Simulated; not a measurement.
# Simulated STM of Cr monolayer on Ir(100), started antiferromagnetic, part 3 of 4

What would an STM show on Cr monolayer on Ir(100), started antiferromagnetic at several biases?

Plane-wave DFT, PBE, built-in PAW (the session's first sound run).

So far, work function, upper face (eV): step 2 (relaxation) 4.44.

### Step 3. Images and spectra (continued)

Level of this step: plane-wave DFT, PBE, built-in PAW; Tersoff-Hamann images.

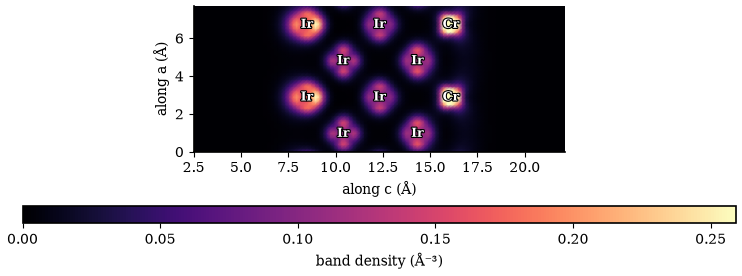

Band density in the ca plane at fractional y = 0.000, with atoms of Ir and Cr within 0.2 Å of it. The map starts off the cell's origin, so that atoms lie inside it. The far vacuum is left out of the map.

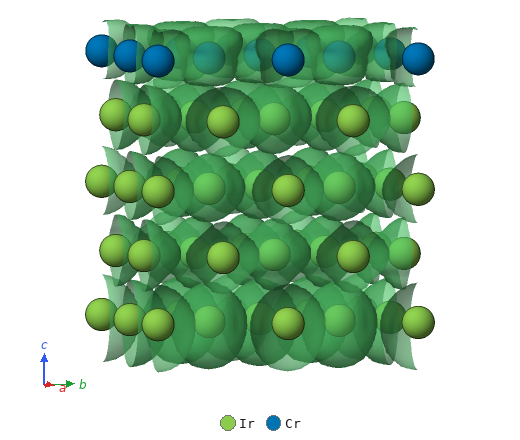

Surface of band density = 0.029 Å⁻³, which holds about 70 % of the integral of its size. 2×2×1 cells are drawn.

By hand: a state at energy E under a flat barrier decays with κ = 0.512 √(barrier in eV) Å⁻¹. For the window at +0.05 V the mean barrier is 4.44 − (+0.03) = 4.42 eV, so κ = 1.08 Å⁻¹ for states at the zone centre; the fit gives 1.03 Å⁻¹. It is smaller, as where the barrier has not reached its full height so near the surface.

Over the biases and setpoints the corrugation runs from 0.0015 to 0.093 Å.

### Step 4. Another functional: hamiltonian.xc = "r2scan"

This step: plane-wave DFT, r2SCAN, built-in PAW; Tersoff-Hamann images, but for the change named below.

The geometry is kept and the functional is r2SCAN; other changes against the main runs: but for the change named below files and cutoff 420 → 500.

input.yaml

```yaml
crystal:
  lattice:
    - [3.84, 0.0, 0.0]
    - [0.0, 3.84, 0.0]
    - [0.0, 0.0, 24.6636595745]
  atoms:
    - { symbol: Ir, position: [0.0, 0.0, 0.3446366089] }
    - { symbol: Ir, position: [0.5, 0.5, 0.3446366089] }
    - { symbol: Ir, position: [0.0, 0.5, 0.4224839371] }
    - { symbol: Ir, position: [0.5, 0.0, 0.4224839371] }
    - { symbol: Ir, position: [0.0, 0.0, 0.5005245886] }
    - { symbol: Ir, position: [0.5, 0.5, 0.5005245884] }
    - { symbol: Ir, position: [0.0, 0.5, 0.5815043366] }
    - { symbol: Ir, position: [0.5, 0.0, 0.5815043366] }
    - { symbol: Cr, position: [0.0, 0.0, 0.65323807], spin: 3.0 }
    - { symbol: Cr, position: [0.5, 0.5, 0.6532380712], spin: -3.0 }
magnetization:
  spin_polarized: true
kpoints:
  mp_grid: { grid: [16, 16, 1] }
hamiltonian:
  xc: r2scan
scf:
  occupations: { method: fermi_dirac, width: 0.05 }
  convergence: { dr2_threshold: 1.0e-09 }
  n_extra_bands: 22
efield:
  axis: 3
  dipole_correction: true
  ramp_position: 0.97
  ramp_width: 0.06
output:
  band_densities: [{ e_range: [-0.4, 0] }, { e_range: [0, 0.4] }]
  write_potential: true
  write_density: true
  volumetric_format: npy
```

Started as:

```bash
> dft run input.yaml --threads 4 --pin off --max-ram 12288MiB --backend cpu --events-out ev --progress --plain --runs-dir out
```

Numbers of over 12 decimals in the logs are rounded to 6 here.

Log:

```text
[...]
Crystal: 10 atoms, lattice volume = 363.680 Å³
Basis set: ecut = 500 eV, 9125 PW (Γ), exchange–correlation on 120×120×720 points (64 copies of the dense FFT grid, shifted against one another)
Bands: 104, of which v1, the nominal top of the filled ones, is band 82 counted from 1 (81 counted from 0)
Symmetry: 8 space group operations
k-points: 45 of 256
[...]
Starting moments: Σ|m| = 6 μB on 2 of 10 sites
[...]
SCF iter   1: F=—  HF=-102352.732463 eV  |F-HF|=—  |Δ(HF+E_count)|=         —  Δρ=3.20e-2 (↑3.20e-2 ↓3.20e-2)  dr2=5.16e1  dr2_τ=2.16e-1  dr2_m=7.50e-2  M=0.000 μB ∫|m|=5.548 μB  β_m=0.30  ethr=3.10e-3  p=0.000 e·Å  D=3.68e-8 V/Å  ΔV_dip=-0.00 eV  dr2_dipole=1.14e1  V_vac-E_F(+/−)=6.85/6.85 eV  ⟨swp⟩=7.8  Hψ=39512  notcnv=0  defer=305
[...]
SCF iter  26: F=-102350.229997 eV  HF=-102350.229997 eV  |F-HF|=8.73e-11  |Δ(HF+E_count)|=  1.75e-10  Δρ=3.47e-8 (↑3.47e-8 ↓3.28e-8)  dr2=1.32e-10  dr2_τ=6.61e-13  dr2_m=3.19e-13  M=0.000 μB ∫|m|=7.733 μB  ethr=1.00e-12  p=0.098 e·Å  D=4.86e-2 V/Å  ΔV_dip=-1.20 eV  dr2_dipole=1.62e-12  V_vac-E_F(+/−)=4.37/5.57 eV  ⟨swp⟩=4.1  Hψ=22743  notcnv=0
SCF 1 converged in 26 iterations: F = -102350.229997 eV  dr2 = 1.32e-10
[...]
this state was not tested for a lower state beside it, because the mixer in use, unlike msr1, does not test its closes by its own steps (another_mixer; see scf.mixing.algorithm and scf.lower_state_search)
SCF converged after 26 iterations
an eigenvalue changed by more than its tolerance at an iteration that met the thresholds in force, so the SCF went on 2 times, its first undamped step at iteration 23: the last check found none over its tolerance
Magnetization: 0.0000 μB (82.0000 up, 82.0000 down)
Absolute magnetization: 7.7638 μB (∫|ρ↑−ρ↓|, with the PAW one-centre terms)
[...]
Per-site moments (μB) at R_I (Å): [(-0.064331, 1.120057), (0.064332, 1.120057), (4.330305456950842e-8, 1.120057), (4.330305454743458e-8, 1.120057), (0.101592, 1.120057), (-0.101593, 1.120057), (-1.1206920514745959e-8, 1.076975), (-1.1206920560591642e-8, 1.076975), (3.170313, 1.076975), (-3.170313, 1.076975)]
Free energy (F): -102350.229997 eV
[...]
Internal energy: -102350.147187 eV  (E = F + TS)
E sigma→0 (E₀):  -102350.188592 eV
Entropy (-TS):   -0.082810 eV (-8.281 meV/atom)
Fermi energy:    6.108594 eV
Dipole field:    D = 0.048633 V/Å  (p = 0.097745 e·Å, saw-weighted, corrected)
Work function:   Φ+ = 4.3696 eV   Φ− = 5.5691 eV
[...]
--- Band table (eV; the first three rows and the last of 90) ---
  k-point 0 ↑: bands = [... 78 lower, 6.5008, 6.5292, 6.5407, 6.6771, 6.9307, 7.1414, 7.2254, 7.2254, ... 18 higher]
  k-point 1 ↑: bands = [... 78 lower, 6.4822, 6.4950, 6.5530, 6.7157, 6.9118, 7.0714, 7.0989, 7.2016, ... 18 higher]
  k-point 2 ↑: bands = [... 78 lower, 6.2552, 6.4062, 6.4730, 6.5007, 6.8103, 6.8267, 6.9731, 7.2383, ... 18 higher]
  k-point 44 ↓: bands = [... 78 lower, 5.7479, 5.7479, 6.2931, 6.3497, 6.3497, 6.5972, 6.8492, 6.8492, ... 18 higher]
--- Band densities, each state counted as filled ---
  window                                       electrons  max residual (eV)  cut levels
  e_range: [-0.4, 0]                 2.308594 + 2.308594             3.4e-6           0
  e_range: [0, 0.4]                  1.964844 + 1.964844             1.2e-5           0
```

Wall time 5.5 min (4 threads of Intel Xeon Platinum 8375C at 2.90GHz (Ice Lake), shared host); peak memory 5 GiB.

Numbers from this step:

```yaml
energy_at_zero_smearing: -102350.1886 eV
work_function_upper_face: 4.370 eV
work_function_lower_face: 5.569 eV
dipole_along_the_normal: 0.09774 e·Å
decay_constant_at_minus_0p4_v: 1.144 Å⁻¹
decay_constant_at_plus_0p4_v: 1.055 Å⁻¹
step_between_the_vacuum_levels: -1.199 eV
```

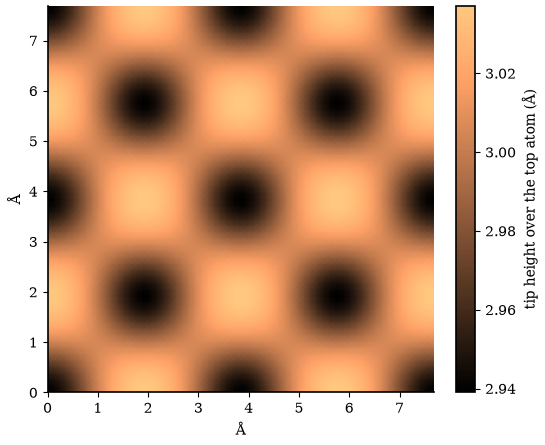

Tip height over the top atom over a1 and a2. Constant current at the density 3.070e-04 e/Å^3, sample bias -0.4 V. The cell is repeated, with its origin at the lower left corner.

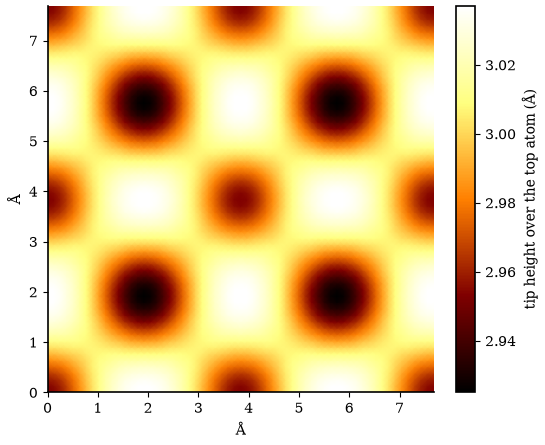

Tip height over the top atom over a1 and a2. Constant current at the density 3.070e-04 e/Å^3, sample bias -0.4 V, tip polarisation 0.4 along the up spin. The cell is repeated, with its origin at the lower left corner.

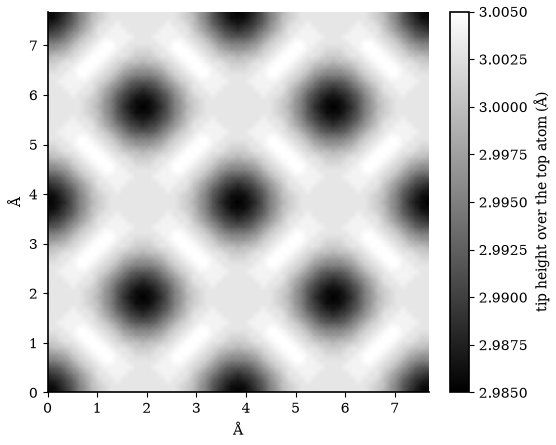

Tip height over the top atom over a1 and a2. Constant current at the density 3.023e-04 e/Å^3, sample bias +0.4 V. The cell is repeated, with its origin at the lower left corner.

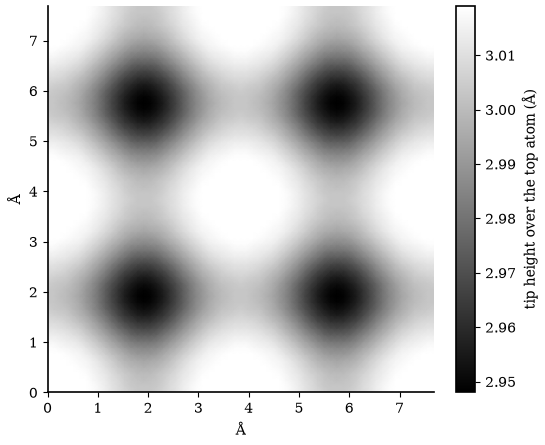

Tip height over the top atom over a1 and a2. Constant current at the density 3.023e-04 e/Å^3, sample bias +0.4 V, tip polarisation 0.4 along the up spin. The cell is repeated, with its origin at the lower left corner.

Site moment by atom:

```csv
atom,site moment (μB)
Ir1,-0.06
Ir2,0.06
Ir3,0.00
Ir4,0.00
Ir5,0.10
Ir6,-0.10
Ir7,0.00
Ir8,0.00
Cr9,3.17
Cr10,-3.17
```

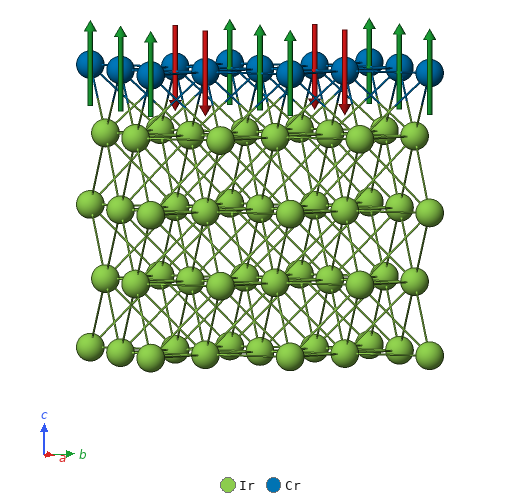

Site moment as arrows, the longest 3.17 μB. Up and down stand for the sign. Arrows give size and sign along the axis of quantisation, drawn up and down the page. The two directions have two colours. 2×2×1 cells are drawn. Some periodic images of atoms are drawn too.

The work function comes to 4.37 eV, -0.07 eV from the first level.

### Step 5. Another functional: hamiltonian.xc = "lda"

This step: plane-wave DFT, LDA, built-in PAW; Tersoff-Hamann images, but for the change named below.

The geometry is kept and the functional is LDA; other changes against the main runs: but for the change named below files.

Edit input.yaml of step 4 so:

```diff
@@ -21,3 +21,3 @@
 hamiltonian:
-  xc: r2scan
+  xc: lda
 scf:
```

Log:

```text
[...]
Crystal: 10 atoms, lattice volume = 363.680 Å³
Basis set: ecut = 420 eV, 7139 PW (Γ)
Bands: 104, of which v1, the nominal top of the filled ones, is band 82 counted from 1 (81 counted from 0)
Symmetry: 8 space group operations
k-points: 45 of 256
[...]
Starting moments: Σ|m| = 6 μB on 2 of 10 sites
[...]
SCF iter   1: F=—  HF=-99951.448914 eV  |F-HF|=—  |Δ(HF+E_count)|=         —  Δρ=4.78e-2 (↑4.77e-2 ↓4.78e-2)  dr2=4.99e1  dr2_m=3.21e0  M=0.000 μB ∫|m|=2.800 μB  β_m=0.30  ethr=3.10e-3  p=-0.000 e·Å  D=-1.00e-6 V/Å  ΔV_dip=0.00 eV  dr2_dipole=9.50e0  V_vac-E_F(+/−)=6.86/6.86 eV  ⟨swp⟩=7.6  Hψ=39781  notcnv=0  defer=305
[...]
SCF iter  16: F=-99946.350734 eV  HF=-99946.350734 eV  |F-HF|=3.49e-10  |Δ(HF+E_count)|=  5.82e-11  Δρ=4.62e-8 (↑3.82e-8 ↓4.62e-8)  dr2=4.67e-11  dr2_m=1.81e-12  M=-0.000 μB ∫|m|=5.768 μB  ethr=1.00e-12  p=0.090 e·Å  D=4.48e-2 V/Å  ΔV_dip=-1.11 eV  dr2_dipole=6.10e-12  V_vac-E_F(+/−)=4.74/5.85 eV  ⟨swp⟩=1.0  Hψ=19121  notcnv=0
SCF 1 converged in 16 iterations: F = -99946.350734 eV  dr2 = 4.67e-11
[...]
SCF converged after 16 iterations
Magnetization: -0.0000 μB (82.0000 up, 82.0000 down)
Absolute magnetization: 5.7863 μB (∫|ρ↑−ρ↓|, with the PAW one-centre terms)
[...]
Per-site moments (μB) at R_I (Å): [(-0.028866, 1.120057), (0.028866, 1.120057), (3.242054357889768e-9, 1.120057), (3.242054104018446e-9, 1.120057), (0.054006, 1.120057), (-0.054006, 1.120057), (-1.9718877755229455e-8, 1.076975), (-1.9718878035179403e-8, 1.076975), (2.463106, 1.076975), (-2.463106, 1.076975)]
Free energy (F): -99946.350734 eV
[...]
Internal energy: -99946.262929 eV  (E = F + TS)
E sigma→0 (E₀):  -99946.306832 eV
Entropy (-TS):   -0.087804 eV (-8.780 meV/atom)
Fermi energy:    5.857558 eV
Dipole field:    D = 0.044835 V/Å  (p = 0.090110 e·Å, saw-weighted, corrected)
Work function:   Φ+ = 4.7408 eV   Φ− = 5.8466 eV
[...]
--- Band table (eV; the first three rows and the last of 90) ---
  k-point 0 ↑: bands = [... 78 lower, 6.2906, 6.2906, 6.3033, 6.4401, 6.6334, 6.8279, 6.8279, 6.8688, ... 18 higher]
  k-point 1 ↑: bands = [... 78 lower, 6.2345, 6.2715, 6.3090, 6.4366, 6.6099, 6.7987, 6.8080, 6.8322, ... 18 higher]
  k-point 2 ↑: bands = [... 78 lower, 6.0067, 6.1822, 6.2177, 6.2898, 6.5017, 6.5159, 6.7102, 6.8292, ... 18 higher]
  k-point 44 ↓: bands = [... 78 lower, 5.4442, 5.4442, 6.0204, 6.1141, 6.1141, 6.2683, 6.5392, 6.5392, ... 18 higher]
--- Band densities, each state counted as filled ---
  window                                       electrons  max residual (eV)  cut levels
  e_range: [-0.4, 0]                 2.488281 + 2.488281             2.4e-6           0
  e_range: [0, 0.4]                  2.183594 + 2.183594             1.5e-5           0
```

Elapsed: 2.2 min, on 4 threads; peak memory 3.6 GiB.

Numbers from this step:

| Property | Result |
| --- | --- |
| energy at zero smearing | -99946.3068 eV |
| work function, upper face | 4.741 eV |
| work function, lower face | 5.847 eV |
| dipole along the normal | 0.09011 e·Å |
| decay constant at -0.4 V | 1.174 Å⁻¹ |
| decay constant at +0.4 V | 1.119 Å⁻¹ |
| step between the vacuum levels | -1.106 eV |

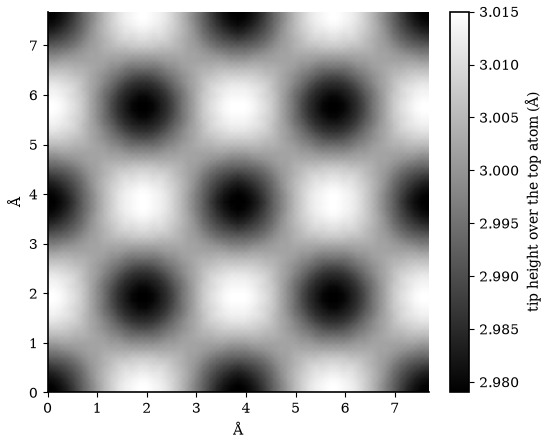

Tip height over the top atom over a1 and a2. Constant current at the density 4.163e-04 e/Å^3, sample bias -0.4 V. The cell is repeated, with its origin at the lower left corner.

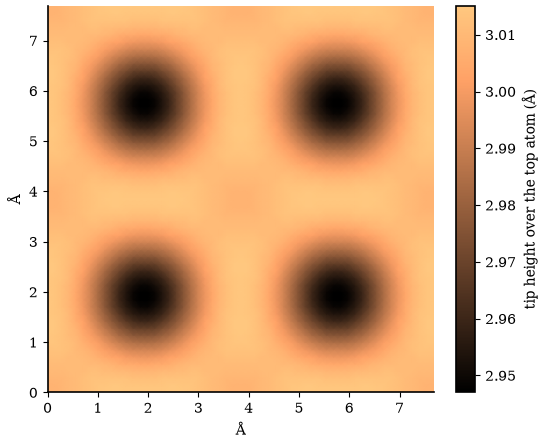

Tip height over the top atom over a1 and a2. Constant current at the density 4.163e-04 e/Å^3, sample bias -0.4 V, tip polarisation 0.4 along the up spin. The cell is repeated, with its origin at the lower left corner.

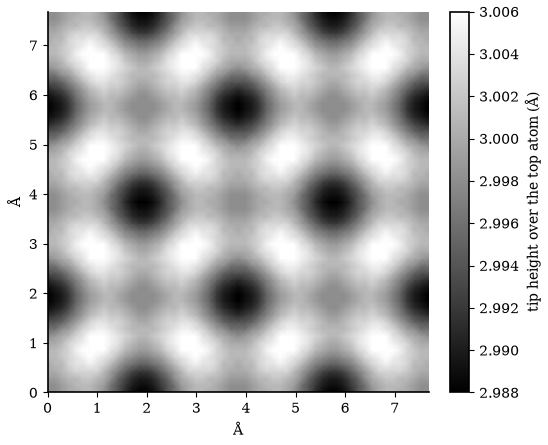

Tip height over the top atom over a1 and a2. Constant current at the density 3.500e-04 e/Å^3, sample bias +0.4 V. The cell is repeated, with its origin at the lower left corner.

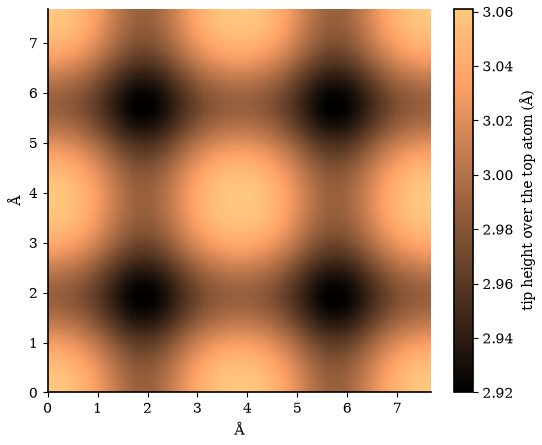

Tip height over the top atom over a1 and a2. Constant current at the density 3.500e-04 e/Å^3, sample bias +0.4 V, tip polarisation 0.4 along the up spin. The cell is repeated, with its origin at the lower left corner.

Site moment by atom:

| atom | site moment (μB) |
| --- | --- |
| Ir1 | -0.03 |
| Ir2 | 0.03 |
| Ir3 | 0.00 |
| Ir4 | 0.00 |
| Ir5 | 0.05 |
| Ir6 | -0.05 |
| Ir7 | 0.00 |
| Ir8 | 0.00 |
| Cr9 | 2.46 |
| Cr10 | -2.46 |

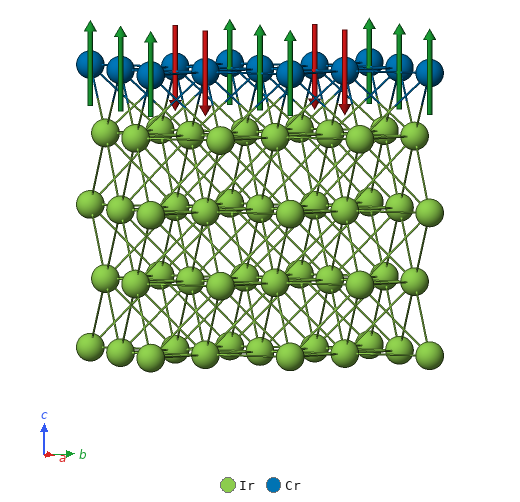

Site moment as arrows, the longest 2.46 μB. Up and down stand for the sign. Arrows give size and sign along the axis of quantisation, drawn up and down the page. The two directions have two colours. 2×2×1 cells are drawn. Some periodic images of atoms are drawn too.

The work function comes to 4.74 eV, +0.30 eV from the first level.

(Continued in part 4 of 4.)

[Logs are printed without paths, hosts, clocks, repeated set-up lines and the standing remarks that a program may print on its own settings, such as how far it seeks lower states.]

[Hosts, paths, dates, database ids (printed as entryN), source tags and the programs' standing remarks are cut or masked in the printed files.]
